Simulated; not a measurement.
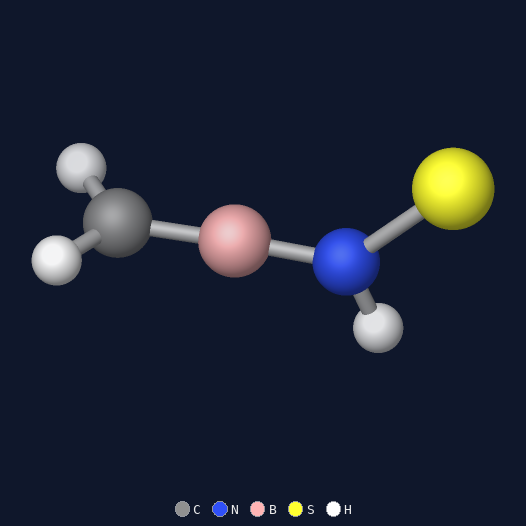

The picture comes from a calculation with the program.

Ball-and-stick drawing of a structure. Every bond is drawn as one stick, whatever its order.

The species has charge −1 and is a spin singlet.

**Give the formula.**

CH3BNS(-), 7 atoms: 1 carbon, 3 hydrogen, 1 boron, 1 nitrogen and 1 sulfur.

**What is the point group of this geometry?**

Cs.

**How many atoms are distinct by symmetry?**

6: 1 C, 1 N, 1 B, 1 S, 2 H, 1 H.

**Count the bonded pairs by element.**

2 C–H, 1 B–N, 1 C–B, 1 N–H, 1 N–S. Sticks follow a distance rule.

Run time: a run of the calculation behind this (7 atoms in its input) took 21 s (wall time) on 2 threads of Arm Neoverse V2. The host was shared, and the program was a development build.
